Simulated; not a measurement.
# Au/AlN/Ti: predicting the conductance of a thicker barrier

**Method.** Plane waves with PAW datasets, PBE. Interfaces are relaxed in a short slab (with D3(BJ) where the barrier is layered), set between ideal electrode layers that go on as semi-infinite leads, and the zero-bias conductance G at 300 K comes from T(E) on a typed mesh. The error is the largest of the program's estimates from energy step, mesh, the leads' potential steps and neutrality; its separate bound for narrow resonances between the energies solved isn't counted and can be far larger. The lower electrode is Au (fcc 111), the upper Ti (hcp 0001) and the barrier AlN (rock salt 111), on a net of side 2.878 Å; d is the distance between the electrodes' last planes.

Runs in hand:

```
planes in the barrier  d (Å)  G (S/m²)  error (%)  lead step (meV)
                    5   7.68   4.57e13         17                9
                    7  10.04   1.73e13         22                9
                    9  12.40   6.22e12         27                9
                   11  14.76   2.06e12         40               13
```

Task: A further run has 13 planes, d = 17.11 Å. Fit G ∝ exp(−βd) to the rows shown and predict its conductance.

A: Take y = ln G: 31.45, 30.48, 29.46 and 28.35. The means are d = 11.22 Å and y = 29.94; Σ(Δd Δy) = −12.19 and Σ(Δd)² = 27.85, so the slope is −0.438 Å⁻¹ (β = 0.438 Å⁻¹). At d = 17.11 Å, y = 29.94 − 0.438 × 5.89 = 27.36, or G = 7.62e11 S/m².

Check: The run gave 6.38e11 S/m², with an error estimate of 40 % and a lead step of 9 meV. The prediction is 1.19 times that, too high by 19 %. That lies within the runs' own error estimates, carried through the fit.

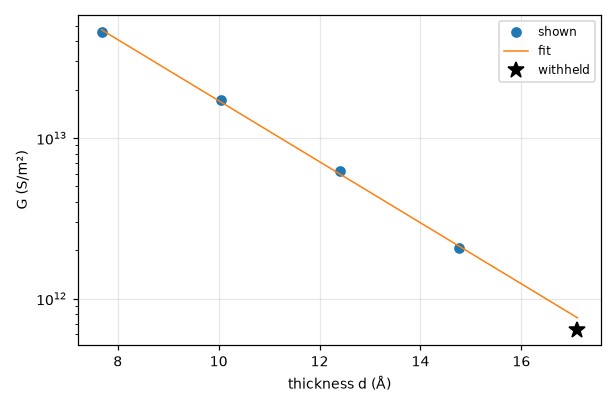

Fit and withheld run.

**Limits.** The interfaces are ideal, one cell wide, strained to a common net and relaxed from one registry with their symmetry kept. PBE's gaps are too small, so true decay constants are likely larger where the Fermi level lies deep in a gap. No spin-orbit coupling, phonons, disorder or image charges enter. The rows shown are chosen by tests on error estimates (under 100 to 120 %), lead steps (under 150 meV, though the program warns over 25), intact interfaces and, for fits, a steady trend in the rows shown; the data set holds 414 series of this kind, and not all pass.

Measured cost of this study's runs, whether or not they are used above (PBE, cutoff 420 eV), all on 4 threads of Arm Neoverse V1, shared host:

| run | formula | atoms | k-mesh | wall time |
| --- | --- | --- | --- | --- |
| cell relaxation | Au | 3 | 18×18×4 | 11 s |
| cell relaxation | Ti | 2 | 18×18×7 | 4.7 s |
| relaxation of atoms | Ti4Al4Au4N5 | 17 | 12×12×1 | 1.7 min |
| SCF and transmission | Ti11Al2Au8N3 | 24 | 12×12×1 | 2.9 min |
| SCF and transmission | Ti11Al3Au8N4 | 26 | 12×12×1 | 3.2 min |
| SCF and transmission | Ti11Al4Au8N5 | 28 | 12×12×1 | 3.5 min |
| SCF and transmission | Ti11Al5Au8N6 | 30 | 12×12×1 | 3.9 min |
| SCF and transmission | Ti11Al6Au8N7 | 32 | 12×12×1 | 4.3 min |

[Logs are printed without paths, hosts, clocks, repeated set-up lines and the standing remarks that a program may print on its own settings, such as how far it seeks lower states.]
